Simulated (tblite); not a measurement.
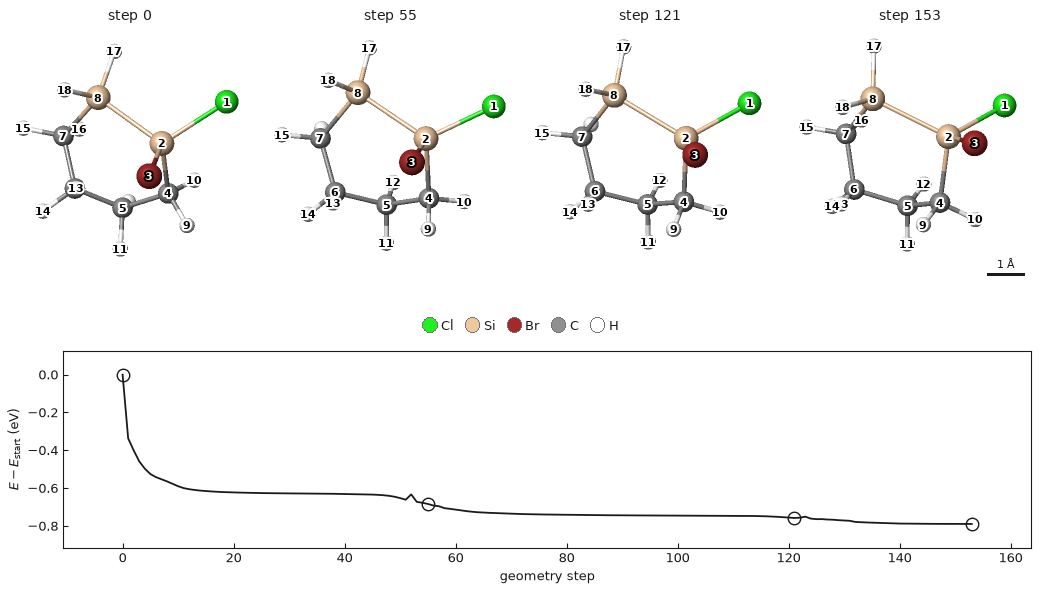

Frames of a relaxation of C4H10BrClSi2, marked on the history of the run. Style: ball-and-stick. Shown at a tilt.

Theory: GFN2-xTB geometry optimisation, gas phase (tblite). 

### Describe the path.

The atom that moves furthest after the best rigid fit is Br3 (1.53 Å). Largest moves by element: Br 1.53 Å, H 1.48 Å, Cl 1.39 Å, C 0.58 Å, Si 0.31 Å. Near-neighbour distances that change, for instance: Si2–Si8 2.229 → 2.315 Å, Si2–C4 1.836 → 1.909 Å, Cl1–Si2 2.109 → 2.040 Å, C5–C6 1.479 → 1.533 Å. Among the angles between lasting bonds that change: C6–C7–Si8 104.8° → 114.4°, C5–C6–H14 115.1° → 107.8°, H15–C7–H16 111.1° → 105.9°. Among other motions, torsion angles change about Si2–C4 by about 70°, C4–C5 by about 60°, Si2–Si8 by about 45°. The energy falls by 0.789 eV in 153 geometry steps. From step 0 to 55: H10 moves most (0.75 Å), energy −0.684 eV. From step 55 to 121: Cl and Br atoms move most (0.68 Å), energy −0.074 eV. From step 121 to 153: Br3 moves most (0.63 Å), energy −0.032 eV.

| step | E − E(0), eV |
| --- | --- |
| 0 | 0.0000 |
| 1 | -0.3368 |
| 2 | -0.4009 |
| 3 | -0.4588 |
| 4 | -0.4971 |
| 5 | -0.5256 |
| 6 | -0.5419 |
| 7 | -0.5532 |
| 8 | -0.5645 |
| 9 | -0.5772 |
| 10 | -0.5900 |
| 18 | -0.6209 |
| 25 | -0.6262 |
| 33 | -0.6284 |
| 40 | -0.6313 |
| 48 | -0.6408 |
| 55 | -0.6837 |
| 63 | -0.7251 |
| 70 | -0.7355 |
| 78 | -0.7404 |
| 85 | -0.7429 |
| 93 | -0.7444 |
| 100 | -0.7449 |
| 108 | -0.7458 |
| 115 | -0.7482 |
| 123 | -0.7509 |
| 130 | -0.7713 |
| 138 | -0.7858 |
| 145 | -0.7888 |
| 153 | -0.7895 |

The GFN2-xTB geometry optimisation behind this (18 atoms in its input) needed 1.5 s of wall time on one thread of Arm Neoverse V2, with a peak memory of 0.18 GiB. The host was shared with other jobs, which can slow a run.
